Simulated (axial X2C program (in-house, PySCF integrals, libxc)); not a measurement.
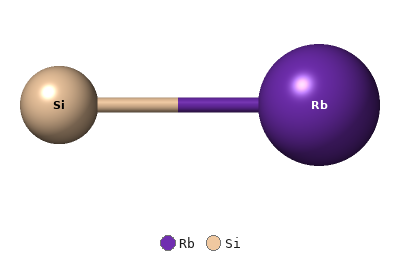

Fig. 1: The molecule at the reference distance of 3.376 Å.

**Run report: RbSi⁻, relativistic diatomic calculation**

System: RbSi⁻, single determinant with M_S = 1 and |Λ| = 0.
Method: PBE0, spin-free X2C-1e, Rb dyall-acv3z, Si dyall-av3z (cores contracted) (axial X2C program (in-house, PySCF integrals, libxc)).

Input:
```
{"zs": [37, 14], "q": -1, "bas": ["dyall-acv3z", "dyall-av3z"], "levels": ["PBE0", "HF", "TPSS"], "cc": true, "r0": 3.26, "thr": -2.0, "nmax": 90, "npts": 10, "nst": 2, "ntry": 6}
```

The line is the task of a batch: nuclear charges, charge, bases, the levels to run, a first guess of the distance and further settings. This report covers PBE0 without spin-orbit coupling. The log is that of the reference distance 3.376 Å, started from orbitals converged before.

The run was one of a batch that the task file lists, launched with:
```bash
python <driver script> task.json out
```

Log:
```
spin-free X2C-1e  PBE0
basis functions 199  fitting functions 1058  grid points 5087
iter        total energy     max residual
   1      -3270.680543796     8.78e-05
   2      -3270.680543983     7.34e-05
   3      -3270.680544168     4.59e-05
   4      -3270.680544267     1.30e-05
   5      -3270.680544281     1.29e-05
   6      -3270.680544287     8.16e-06
converged
one-electron -4703.82079063  Coulomb 1474.19316707  exact exchange -30.05581918  xc functional -92.19194612  nuclear repulsion 81.19484457
```

The points of the curve:

```csv
R (Å),E (hartree),"dipole (D; origin at the first atom, positive when the second is positive)",highest filled (eV),lowest empty (eV)
3.173,−3270.679422,−3.75,0.24,1.11
3.275,−3270.680304,−4.45,0.22,1.12
3.376,−3270.680544,−5.13,0.19,1.12
3.494,−3270.680228,−5.90,0.15,1.12
3.612,−3270.679459,−6.66,0.12,1.13
3.764,−3270.678039,−7.62,0.07,1.13
```

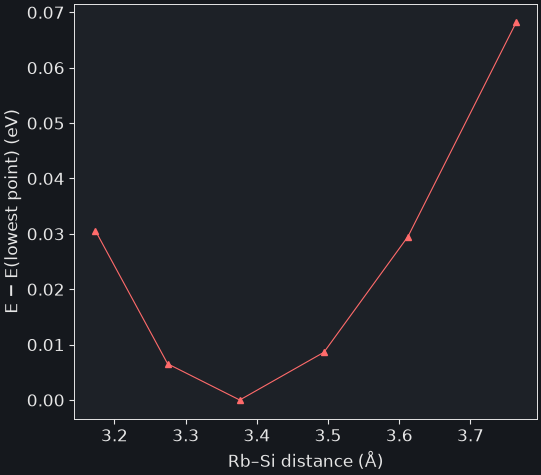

Fig. 2: Energy at 6 bond lengths, for one set of occupations held fixed; the line joins the points. A polynomial of degree 4 through 6 points gives rₑ = 3.371 Å, ωₑ = 128.6 cm⁻¹, ωₑxₑ = 0.74 cm⁻¹ and Bₑ = 0.07049 cm⁻¹. The minimum lies 0.94 eV below Rb + Si⁻, each computed as one determinant at the same level.

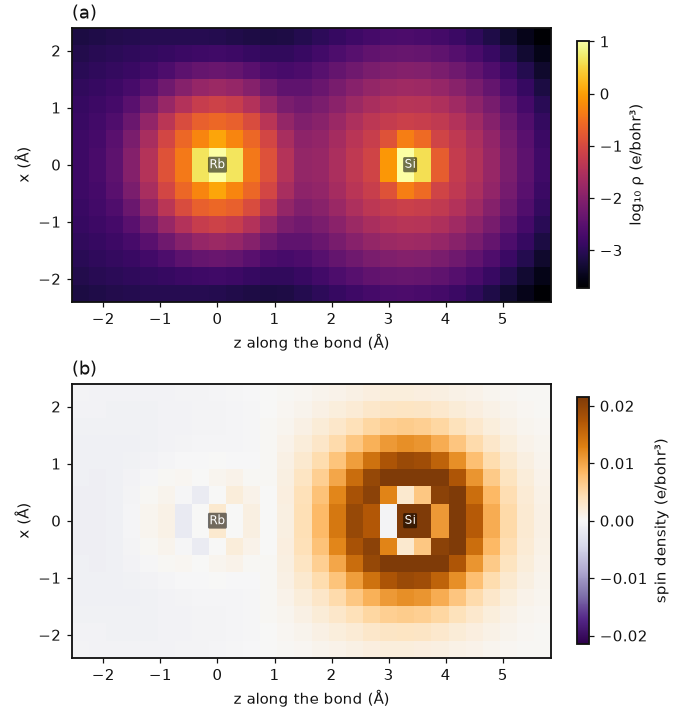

Fig. 3: (a) electron density on a logarithmic scale; (b) spin density, in a plane that holds the axis, at 3.38 Å, on points 0.3 Å apart (one half computed, the other mirrored); the structure near the nuclei is finer than these points.

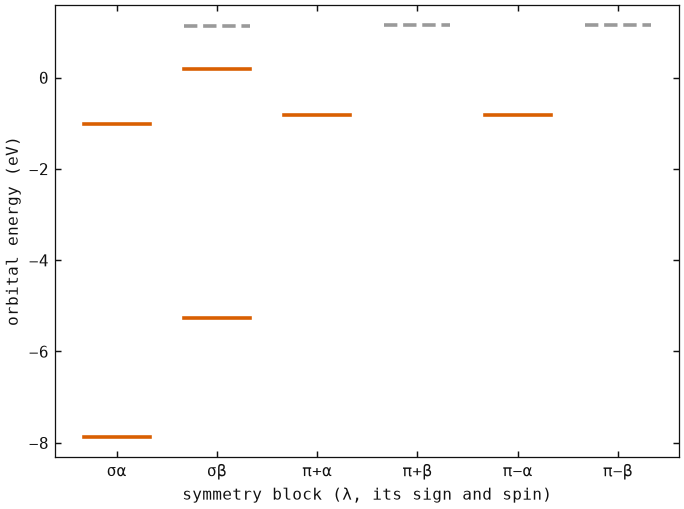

Fig. 4: Orbital energies near the frontier at 3.38 Å, filled (solid) and empty (dashed); a label such as π−α means λ = −1 and α spin. The highest filled orbital (σβ; 65 % Rb s, 24 % Rb p) lies at 0.19 eV, the lowest empty one (σβ; 70 % Rb p, 29 % Rb s) at 1.12 eV. A filled level above zero is held only by the finite basis .

Key numbers:

- outcome: converged; a filled level lies above zero
- bond length rₑ: 3.371 Å
- ωₑ: 128.6 cm⁻¹
- energy at the minimum: −3270.68054 hartree
- depth below the fragments: 0.94 eV
- largest ⟨S²⟩ along the curve: 2.88
- hardware: 1 thread of AMD EPYC (Zen 3), 24 GiB of memory available, shared host
- wall time: 4.5 s
- peak memory: 0.92 GiB

Remarks:

The highest filled level (PBE0, up to 0.24 eV) lies above zero. That is common for anions, where the functional's self-interaction leaves the outer electrons unbound; only the finite basis holds them, so such levels depend on it. ⟨S²⟩ reaches 2.88 where a pure state of this multiplicity has 2.00, so the determinant is spin-contaminated. Caveats: 6 of the 10 points asked for were kept.
